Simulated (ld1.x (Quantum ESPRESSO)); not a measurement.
# Selenium: generating and testing an RRKJ potential

Task: generate the file, and judge it by its errors in other configurations, its logarithmic derivatives, its ghosts and its cutoff.

Method: ld1.x (Quantum ESPRESSO) 7.5, PBE, scalar-relativistic.

## Step 1: Settings

Typed settings, in words:

| Item | Value |
| --- | --- |
| element | selenium (Se, Z = 34) |
| type | norm-conserving RRKJ (Kleinman–Bylander form) |
| frozen core | [Ar] |
| valence charge | 16 |
| reference configuration | 3d10 4s2 4p4 |
| partial waves | 4p (bound): rc 1.45 bohr; 3d (bound): rc 1.20 bohr; 4s (bound): rc 1.20 bohr |
| local potential | the s channel |
| core correction | Bessel-smoothed model core, default radius (core density twice the valence density) |

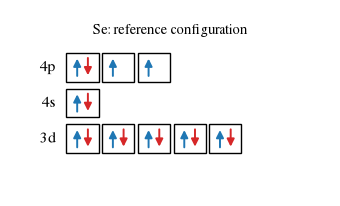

The outer shells as boxes. The arrows follow Hund's rule for the drawing; the calculation itself is spin-unpolarised.

## Step 2: Generation

File Se.in:

```
 &input
   title='Se', zed=34., rel=1, dft='PBE', iswitch=3,
   config='[Ar] 3d10 4s2 4p4',
   nld=3, rlderiv=1.60, eminld=-6.0, emaxld=5.0, deld=0.02
 /
 &inputp
   pseudotype=2, tm=.false., lloc=0,
   nlcc=.true., new_core_ps=.true.,
   file_pseudopw='Se.UPF', file_wfcaegen='ae.wfc', file_wfcncgen='nc.wfc', file_beta='beta', file_chi='chi'
 /
3
4P  2  1   4.00   0.00  1.45  1.45  0.0
3D  3  2  10.00   0.00  1.20  1.20  0.0
4S  1  0   2.00   0.00  1.20  1.20  0.0
 &test
   configts(1)='3d10 4s2 4p4'
 /
```

Command:

```console
$ ld1.x < Se.in > Se.out
```

What the program wrote to Se.out (without the banner and most projector matrices):

```text
     Program LD1 v.7.5
     --------------------------- All-electron run ----------------------------

     Se
     scalar relativistic calculation

     atomic number is 34.00
     dft =PBE   lsd =0 sic =0 latt =0  beta=0.20 tr2=1.0E-14
     Exchange-correlation= PBE
                           (   1   4   3   4   0   0   0)
     mesh =1211 r(mesh) =  99.34906 a.u. xmin = -7.00 dx = 0.01250
     1 Ry =  13.60569312 eV, c = 137.03599908

     n l     nl                  e(Ry)          e(Ha)          e(eV)
     1 0     1S 1( 2.00)      -919.1109      -459.5554    -12505.1404
     2 0     2S 1( 2.00)      -118.1270       -59.0635     -1607.1992
     2 1     2P 1( 6.00)      -103.8987       -51.9494     -1413.6139
     3 0     3S 1( 2.00)       -15.6929        -7.8465      -213.5132
     3 1     3P 1( 6.00)       -11.2438        -5.6219      -152.9802
     3 2     3D 1(10.00)        -3.9046        -1.9523       -53.1252
     4 0     4S 1( 2.00)        -1.2706        -0.6353       -17.2871
     4 1     4P 1( 4.00)        -0.4786        -0.2393        -6.5114

     final scf error:  7.2E-15 reached in  37 iterations

     Etot =   -4859.930912 Ry,   -2429.965456 Ha,  -66122.728588 eV

     Ekin =    4959.210068 Ry,    2479.605034 Ha,   67473.490323 eV
     Encl =  -11716.142983 Ry,   -5858.071491 Ha, -159406.246009 eV
     Eh   =    2072.608841 Ry,    1036.304420 Ha,   28199.279851 eV
     Exc  =    -175.606838 Ry,     -87.803419 Ha,   -2389.252753 eV

     normalization and overlap integrals

     s(1S/1S) =  1.000000  <r> =   0.0441  <r2> =    0.0026  r(max) =   0.0287
     s(2S/2S) =  1.000000  <r> =   0.1959  <r2> =    0.0453  r(max) =   0.1651
     s(2P/2P) =  1.000000  <r> =   0.1711  <r2> =    0.0359  r(max) =   0.1318
     s(3S/3S) =  1.000000  <r> =   0.5740  <r2> =    0.3794  r(max) =   0.5021
     s(3P/3P) =  1.000000  <r> =   0.5896  <r2> =    0.4078  r(max) =   0.5021
     s(3D/3D) =  1.000000  <r> =   0.6306  <r2> =    0.4978  r(max) =   0.4544
     s(4S/4S) =  1.000000  <r> =   1.7954  <r2> =    3.7077  r(max) =   1.5085
     s(4P/4P) =  1.000000  <r> =   2.3024  <r2> =    6.2781  r(max) =   1.8196

     ------------------------ End of All-electron run ------------------------

     --------------------- Generating NC pseudopotential ---------------------

      Generating local pot.: lloc=0, matching radius rcloc =   1.2000

      Computing core charge for nlcc:

       r > 0.26 : true rho core
      Core charge pseudized with two Bessel functions
      Integrated core pseudo-charge :  15.37

      Wfc   4P  rcut= 1.453  Estimated cut-off energy=       80.71 Ry
      This function has    0 nodes for 0 < r <    1.453

      Wfc   3D  rcut= 1.190  Estimated cut-off energy=      168.47 Ry
      This function has    0 nodes for 0 < r <    1.190

     ------------------- End of pseudopotential generation -------------------

     [... the all-electron block is printed once more ...]


     Computing logarithmic derivative in   1.59585

       Warning: n=3, l=2 expected 0 nodes, found 1
       Setting wfc to zero for this iteration
       (This warning will only be printed once per wavefunction)

     Computing logarithmic derivative in   1.59585
     Computing the partial wave expansion
       no projector for channel:   0
     R is outside the sphere for l=    1 j= 0.00
     R is outside the sphere for l=    2 j= 0.00

     ---------------------- Testing the pseudopotential ----------------------

     Se
     scalar relativistic calculation

     atomic number is 34.00   valence charge is 16.00
     dft =PBE   lsd =0 sic =0 latt =0  beta=0.20 tr2=1.0E-14
     mesh =1211 r(mesh) =  99.34906 xmin = -7.00 dx = 0.01250

     n l     nl             e AE (Ry)        e PS (Ry)    De AE-PS (Ry)
     3 2     3D   1(10.00)       -3.90463       -3.90463        0.00000
     1 0     4S   1( 2.00)       -1.27058       -1.27057       -0.00001
     2 1     4P   1( 4.00)       -0.47858       -0.47858        0.00000

     eps = 2.6E-15  iter = 21

     Etot =   -4859.930912 Ry,   -2429.965456 Ha,  -66122.728588 eV
     Etotps =  -324.716764 Ry,    -162.358382 Ha,   -4417.996638 eV

     Ekin =     245.740713 Ry,     122.870356 Ha,    3343.472725 eV
     Encl =    -378.604726 Ry,    -189.302363 Ha,   -5151.179716 eV
     Ehrt =     209.677851 Ry,     104.838926 Ha,    2852.812501 eV
     Ecxc =    -112.372529 Ry,     -56.186265 Ha,   -1528.906146 eV
     (Ecc =     -76.351814 Ry,     -38.175907 Ha,   -1038.819353 eV)
     Epseu=    -289.158073 Ry,    -144.579036 Ha,   -3934.196001 eV

     ---------------------- End of pseudopotential test ----------------------
```

Wall time 1.3 s (1 thread of Neoverse-V2, shared host). (Generation and the later configuration tests together.)

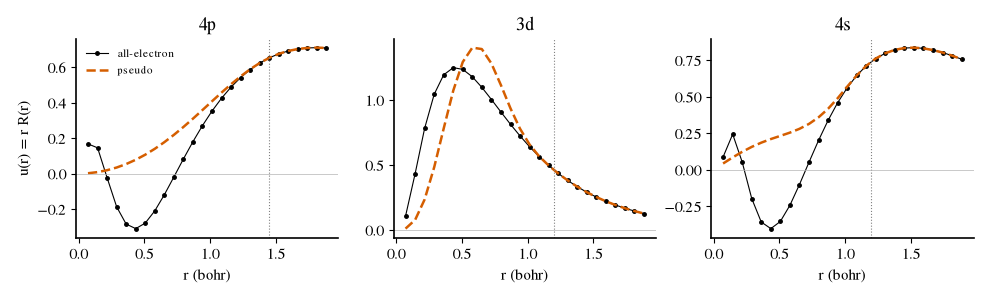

Bound waves of the atom and their pseudo partners (4p, 3d, 4s), with the matching radii dotted. The curves join 26 sampled radii, too few to resolve the innermost nodes.

## Step 3: Configuration tests

File Se.test.in:

```
 &input
   title='Se', zed=34., rel=1, dft='PBE', iswitch=2,
   config='[Ar] 3d10 4s2 4p4'
 /
 &test
   file_pseudo='Se.UPF', nconf=8,
   configts(1)='3d10 4s2 4p4',
   configts(2)='3d10 4s2 4p3',
   configts(3)='3d10 4s2 4p2',
   configts(4)='3d10 4s2 4p1',
   configts(5)='3d10 4s2 4p4.3',
   configts(6)='3d9 4s2 4p4',
   configts(7)='3d9 4s2 4p5',
   configts(8)='3d10 4s1 4p4'
 /
```

Command:

```console
$ ld1.x < Se.test.in > Se.test.out
```

Se.test.out, the pseudopotential blocks, each with the warnings that came before it:

```text
     Warning: n=3, l=2 expected 0 nodes, found 1
     ---------------------- Testing the pseudopotential ----------------------

     Se
     scalar relativistic calculation

     atomic number is 34.00   valence charge is 16.00
     dft =PBE   lsd =0 sic =0 latt =0  beta=0.20 tr2=1.0E-14
     mesh =1211 r(mesh) =  99.34906 xmin = -7.00 dx = 0.01250

     n l     nl             e AE (Ry)        e PS (Ry)    De AE-PS (Ry)
     3 2     3D   1(10.00)       -3.90463       -3.90463        0.00000
     1 0     4S   1( 2.00)       -1.27058       -1.27057       -0.00001
     2 1     4P   1( 4.00)       -0.47858       -0.47858       -0.00000

     eps = 7.4E-15  iter = 24

     Etot =   -4859.930912 Ry,   -2429.965456 Ha,  -66122.728588 eV
     Etotps =  -324.716765 Ry,    -162.358382 Ha,   -4417.996656 eV

     Ekin =     245.740713 Ry,     122.870356 Ha,    3343.472728 eV
     Encl =    -378.604726 Ry,    -189.302363 Ha,   -5151.179712 eV
     Ehrt =     209.677852 Ry,     104.838926 Ha,    2852.812503 eV
     Ecxc =    -112.372529 Ry,     -56.186265 Ha,   -1528.906148 eV
     (Ecc =     -76.351814 Ry,     -38.175907 Ha,   -1038.819353 eV)
     Epseu=    -289.158075 Ry,    -144.579037 Ha,   -3934.196027 eV

     ---------------------- End of pseudopotential test ----------------------

     ---------------------- Testing the pseudopotential ----------------------

     Se
     [...]
     n l     nl             e AE (Ry)        e PS (Ry)    De AE-PS (Ry)
     3 2     3D   1(10.00)       -4.67522       -4.67287       -0.00234
     1 0     4S   1( 2.00)       -1.97407       -1.97483        0.00076
     2 1     4P   1( 3.00)       -1.13236       -1.13283        0.00047

     eps = 3.5E-15  iter = 19

     Etot =   -4859.133820 Ry,   -2429.566910 Ha,  -66111.883602 eV
     Etotps =  -323.919312 Ry,    -161.959656 Ha,   -4407.146754 eV
     dEtot_ae =       0.797092 Ry
     dEtot_ps =       0.797453 Ry,   Delta E=      -0.000361 Ry

     [...]
     ---------------------- End of pseudopotential test ----------------------

     ---------------------- Testing the pseudopotential ----------------------

     Se
     [...]
     n l     nl             e AE (Ry)        e PS (Ry)    De AE-PS (Ry)
     3 2     3D   1(10.00)       -5.57233       -5.56348       -0.00886  !
     1 0     4S   1( 2.00)       -2.76610       -2.76757        0.00148
     2 1     4P   1( 2.00)       -1.87154       -1.87210        0.00056

     eps = 5.7E-15  iter = 15

     Etot =   -4857.638255 Ry,   -2428.819128 Ha,  -66091.535400 eV
     Etotps =  -322.422907 Ry,    -161.211454 Ha,   -4386.787134 eV
     dEtot_ae =       2.292657 Ry
     dEtot_ps =       2.293858 Ry,   Delta E=      -0.001200 Ry

     [...]
     ---------------------- End of pseudopotential test ----------------------

     ---------------------- Testing the pseudopotential ----------------------

     Se
     [...]
     n l     nl             e AE (Ry)        e PS (Ry)    De AE-PS (Ry)
     3 2     3D   1(10.00)       -6.57383       -6.55110       -0.02273  !
     1 0     4S   1( 2.00)       -3.62504       -3.62607        0.00103
     2 1     4P   1( 1.00)       -2.67637       -2.67508       -0.00130

     eps = 1.4E-15  iter = 14

     Etot =   -4855.369484 Ry,   -2427.684742 Ha,  -66060.667194 eV
     Etotps =  -320.153897 Ry,    -160.076949 Ha,   -4355.915681 eV
     dEtot_ae =       4.561428 Ry
     dEtot_ps =       4.562868 Ry,   Delta E=      -0.001439 Ry

     [...]
     ---------------------- End of pseudopotential test ----------------------

     ---------------------- Testing the pseudopotential ----------------------

     Se
     [...]
     n l     nl             e AE (Ry)        e PS (Ry)    De AE-PS (Ry)
     3 2     3D   1(10.00)       -3.70386       -3.70410        0.00023
     1 0     4S   1( 2.00)       -1.08231       -1.08216       -0.00015
     2 1     4P   1( 4.30)       -0.30396       -0.30387       -0.00009

     eps = 6.2E-15  iter = 31

     Etot =   -4860.047981 Ry,   -2430.023990 Ha,  -66124.321392 eV
     Etotps =  -324.833840 Ry,    -162.416920 Ha,   -4419.589546 eV
     dEtot_ae =      -0.117069 Ry
     dEtot_ps =      -0.117075 Ry,   Delta E=       0.000006 Ry

     [...]
     ---------------------- End of pseudopotential test ----------------------

     ---------------------- Testing the pseudopotential ----------------------

     Se
     [...]
     n l     nl             e AE (Ry)        e PS (Ry)    De AE-PS (Ry)
     3 2     3D   1( 9.00)       -5.56130       -5.60986        0.04856  !
     1 0     4S   1( 2.00)       -2.17655       -2.19495        0.01840  !
     2 1     4P   1( 4.00)       -1.26842       -1.26308       -0.00534  !

     eps = 6.7E-15  iter = 20

     Etot =   -4855.220307 Ry,   -2427.610154 Ha,  -66058.637544 eV
     Etotps =  -319.977617 Ry,    -159.988809 Ha,   -4353.517263 eV
     dEtot_ae =       4.710605 Ry
     dEtot_ps =       4.739148 Ry,   Delta E=      -0.028543 Ry

     [...]
     ---------------------- End of pseudopotential test ----------------------

     ---------------------- Testing the pseudopotential ----------------------

     Se
     [...]
     n l     nl             e AE (Ry)        e PS (Ry)    De AE-PS (Ry)
     3 2     3D   1( 9.00)       -4.75108       -4.80780        0.05671  !
     1 0     4S   1( 2.00)       -1.43513       -1.45372        0.01858  !
     2 1     4P   1( 5.00)       -0.57288       -0.57076       -0.00212

     eps = 6.2E-15  iter = 28

     Etot =   -4856.133039 Ry,   -2428.066519 Ha,  -66071.055886 eV
     Etotps =  -320.886891 Ry,    -160.443445 Ha,   -4365.888562 eV
     dEtot_ae =       3.797874 Ry
     dEtot_ps =       3.829874 Ry,   Delta E=      -0.032001 Ry

     [...]
     ---------------------- End of pseudopotential test ----------------------

     ---------------------- Testing the pseudopotential ----------------------

     Se
     [...]
     n l     nl             e AE (Ry)        e PS (Ry)    De AE-PS (Ry)
     3 2     3D   1(10.00)       -4.79328       -4.80698        0.01371  !
     1 0     4S   1( 1.00)       -2.03685       -2.03971        0.00286
     2 1     4P   1( 4.00)       -1.18268       -1.18382        0.00114

     eps = 2.1E-15  iter = 19

     Etot =   -4858.285861 Ry,   -2429.142930 Ha,  -66100.346523 eV
     Etotps =  -323.070344 Ry,    -161.535172 Ha,   -4395.595953 eV
     dEtot_ae =       1.645051 Ry
     dEtot_ps =       1.646421 Ry,   Delta E=      -0.001370 Ry

     [...]
     ---------------------- End of pseudopotential test ----------------------
```

The tests as a table, with energies relative to 3d10 4s2 4p4.

| valence configuration | charge | ΔE all-electron (eV) | error AE − PS (meV) |
| --- | --- | --- | --- |
| 3d10 4s2 4p3 | +1 | 10.845 | -4.9 |
| 3d10 4s2 4p2 | +2 | 31.193 | -16 |
| 3d10 4s2 4p1 | +3 | 62.061 | -20 |
| 3d10 4s2 4p4.3 | -0.3 | -1.593 | +0.1 |
| 3d9 4s2 4p4 | +1 | 64.091 | -388 |
| 3d9 4s2 4p5 | 0 | 51.673 | -435 |
| 3d10 4s1 4p4 | +1 | 22.382 | -19 |

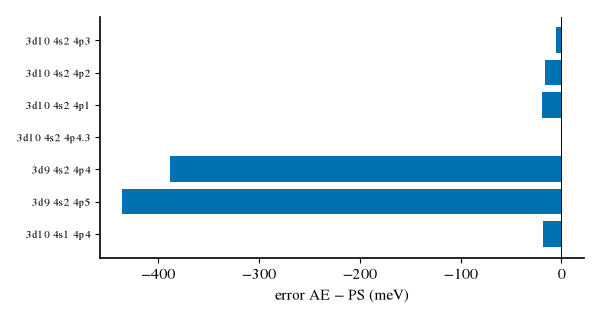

Error of the potential in each test configuration.

## Step 4: Does it scatter like the atom?

Taken from the files of the generation run. The phase is arctan(r·u′/u) with u = r·R, unwrapped, with energies in Ry. A pole is an energy at which the radial function vanishes at the test radius. The pseudo phase is shifted by a multiple of π to meet the all-electron one at the reference energy. Levels narrower than the energy grid can be missing from the poles. The last column is the largest difference on the grid between −1 and +1 Ry.

| channel | radius (bohr) | reference (Ry) | poles AE | poles PS | window around the reference with phases within 0.05 rad (Ry) | largest difference near zero (rad) |
| --- | --- | --- | --- | --- | --- | --- |
| s | 1.60 | -1.27 | 4.56 | 3.42 | below 3.3 | 0.017 |
| p | 1.60 | -0.48 | none | none | below 2.4 | 0.030 |
| d | 1.60 | -3.90 | -3.70 | -3.69 | below -0.6 | 0.122 |

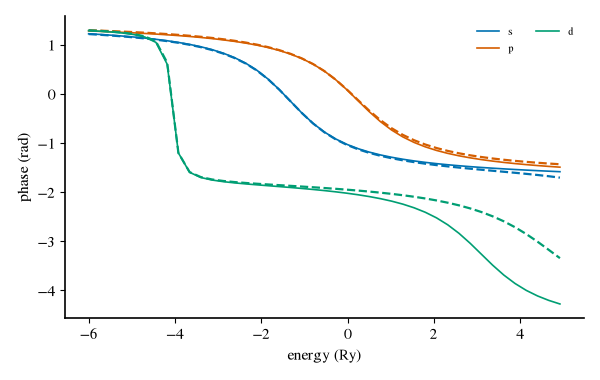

Phases by channel: all-electron solid, pseudo dashed.

## Step 5: Cutoff and ghost test in a Bessel basis

This step uses the generator's waves and projectors in a separate script. Basis: spherical Bessel functions vanishing at 20 bohr, q² up to the cutoff; potential fixed at the reference.

All-electron valence levels (Ry): 4p -0.4786, 3d -3.9046, 4s -1.2706. The lowest levels of each channel (Ry) by cutoff; the last column sums, over occupied levels, occupation times the distance from the level at 400 Ry. A positive value at high cutoff is not a bound level.

```csv
cutoff (Ry),p #1,p #2,d #1,s #1,f #1,Σ f·Δε (mRy)
8,-0.4804,0.0279,0.0655,-1.1230,0.1158,40003.5
15,-0.4915,0.0252,0.0652,-1.1965,0.1158,39897.9
25,-3.7833,-0.4779,0.0650,-1.2039,0.1158,39832.8
40,-4.6993,-0.4784,0.0641,-1.2495,0.1158,39730.2
55,-9.1721,-0.4786,-0.5925,-1.2645,0.1158,33133.7
80,-16.7753,-0.4786,-3.1569,-1.2660,0.1158,7486.1
110,-17.7403,-0.4786,-3.8733,-1.2696,0.1158,314.8
160,-19.3846,-0.4786,-3.9032,-1.2701,0.1158,15.4
180,-19.4681,-0.4786,-3.9042,-1.2704,0.1158,4.9
230,-19.7717,-0.4786,-3.9045,-1.2704,0.1158,1.9
260,-19.7814,-0.4786,-3.9046,-1.2705,0.1158,0.7
350,-19.8435,-0.4786,-3.9046,-1.2706,0.1158,0.1
400,-19.8510,-0.4786,-3.9046,-1.2706,0.1158,0.0
```

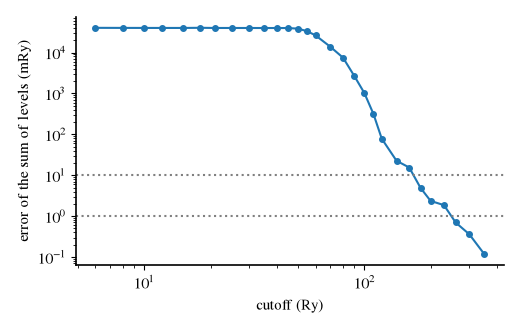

Occupation-weighted error of the valence levels against the cutoff; the dotted lines mark 10 and 1 mRy.

The sum stays within 10 mRy from 180 Ry and within 1 mRy from 260 Ry. The sum leaves out empty levels, which can need more. Ghost test: ghost state, bound below the all-electron valence or empty levels of the same l: p at -270.1 eV.

## Step 6: Outcome

```
                                                quantity                      value
               cutoffs for 10 and 1 mRy, occupied levels          180 Ry and 260 Ry
                                            bound ghosts            p at -270.09 eV
                            largest test error (AE − PS)  -435 meV, for 3d9 4s2 4p5
largest phase difference near zero energy, channels read                  0.122 rad
```

In words: A bound ghost (p) makes it unfit for use: electrons can fall into a state that the atom doesn't have. The worst unpolarised test, 3d9 4s2 4p5, is off by 435 meV on 51.7 eV; by total energies transferability rates as poor. That test lies far up in energy; among those under 40 eV, nearer to bonding, the largest error is 19 meV. It counts as very hard, with 180 Ry needed at the looser tolerance. The slowest occupied level is 3d: taken alone it needs 180 Ry to come within 1 mRy, against 110 Ry for 4s. Of the channels read, d scatters worst near zero energy, by up to 0.12 rad.
